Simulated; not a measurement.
BH3Cl− (SMILES [H][B-]([H])([H])Cl): the energy, rung by rung

The species is BH3Cl− (5 atoms), meant as a singlet with charge -1. As SMILES, `[H][B-]([H])([H])Cl`. The coordinates come from a GFN2-xTB relaxation.

```
atom    x (Å)    y (Å)    z (Å)
   B  -0.0013   0.0016  -0.1670
  Cl   0.0136  -0.0211   1.7073
   H   1.1523   0.0114  -0.5222
   H  -0.5866   1.0057  -0.4970
   H  -0.5780  -0.9976  -0.5211
```

Quantity: the energy change with the B1–H3 bond stretched from 1.207 to 1.509 Å, in eV. The values are calculated.

```tsv
level	kind	program	value (eV)	less FCI/STO-3G	CPU time (all runs)
HF/STO-3G (restricted)	Hartree–Fock	unnamed code	1.18	+0.29	0.45 s
SVWN5/STO-3G (restricted)	LDA	unnamed code	0.94	+0.05	1.8 s
revPBE/STO-3G (restricted)	GGA	unnamed code	0.84	-0.05	2.5 s
BHLYP/STO-3G (restricted)	global hybrid	unnamed code	1.07	+0.18	2.6 s
PBE0/STO-3G (restricted)	global hybrid	unnamed code	0.99	+0.10	2.5 s
wB97M-V/STO-3G (restricted)	range-separated hybrid	unnamed code	0.99	+0.10	25 s
RPA@PBE/STO-3G (restricted)	RPA	unnamed code	0.82	-0.07	3.4 s
MP2/STO-3G (restricted)	perturbation theory	unnamed code	1.00	+0.11	0.49 s
CCSDT/STO-3G (restricted)	coupled cluster or CI	unnamed code	0.88	-0.01	1.1 s
FCI/STO-3G	exact in the basis	unnamed code	0.89	0.00	2.1 s
```

FCI/STO-3G is exact within its basis and frozen core, so for wave-function methods in that basis the difference is their error; functionals converge differently with the basis, so for them it is only a difference. Sets without diffuse functions describe the anion poorly. The first shape isn't each level's own minimum. The values span 0.82 to 1.18 eV. All rows use very small basis sets, so even the best lies far from the true value. CPU times are rough (shared hosts): they show what a rung costs within a factor of a few.

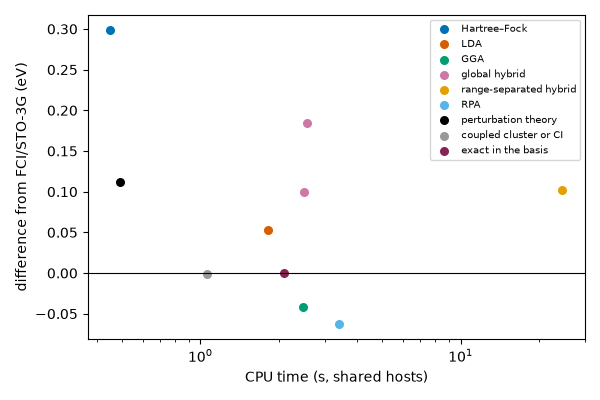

Difference from FCI/STO-3G against processor time, one point a level.

Hardware used for the timed runs behind this: one thread of Intel Xeon Platinum 8259CL (Skylake/Cascade Lake). The machines were shared, and the program was a development build.
